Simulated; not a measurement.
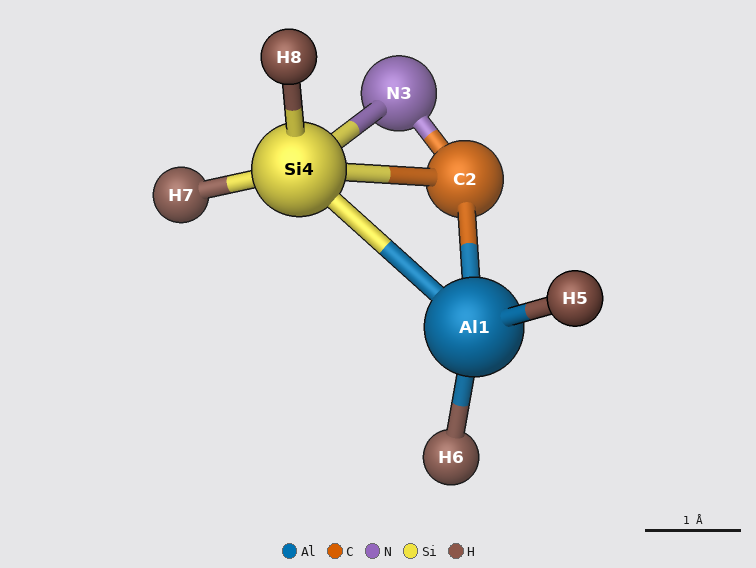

The computed structure is the end point of a PBE0-D4/def2-TZVP optimisation. No frequency run is at hand to confirm it as a minimum.

### Which bond is the longest?

Al1–Si4, 2.501 Å.

### What is the dihedral angle C2–Al1–Si4–N3?

0° in size, that is syn (eclipsed).

Cost: the PBE0-D4/def2-TZVP relaxation behind this (8 atoms in its input) needed 85 s of wall time on 2 threads of Arm Neoverse V2. The host was shared with other jobs. The program was a development build.
